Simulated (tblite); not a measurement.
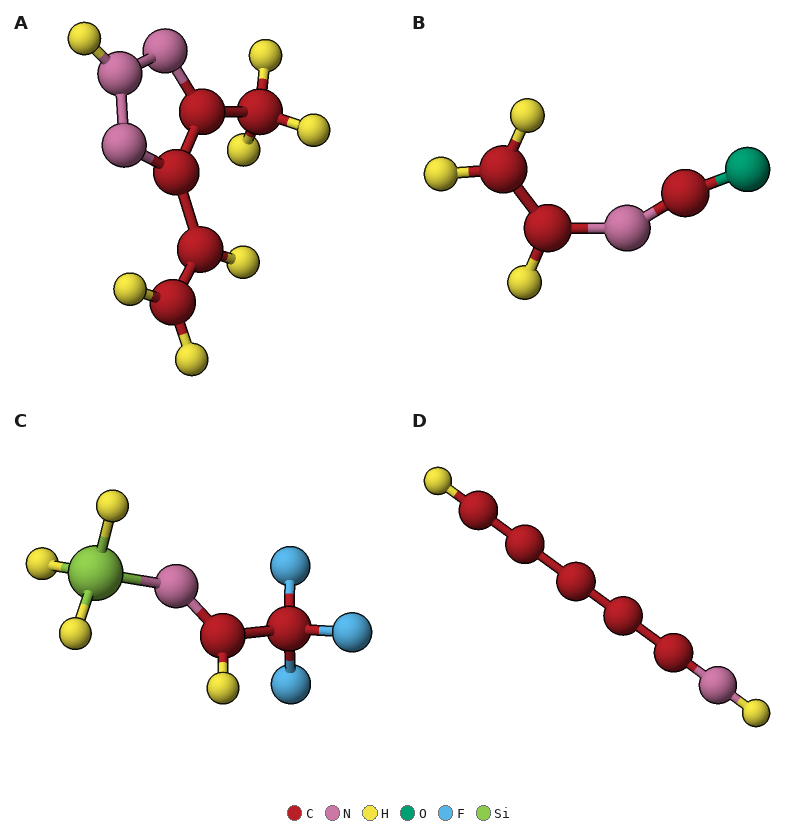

The picture comes from a calculation with tblite.

**Which panel belongs to which SMILES?**
(1) C#CC#CC#[NH+]
(2) C=CN=C=O
(3) C=Cc1n[nH]nc1C
(4) FC(F)(F)/C=N/[SiH3]

A is (3), B is (2), C is (4), D is (1).

Time and hardware: 4 timed runs behind this (inputs of 8 to 15 atoms) took 0.09 to 0.42 s of wall time each, on one thread of Arm Neoverse V1 or Arm Neoverse V2. The hosts were shared, so the times are rough.
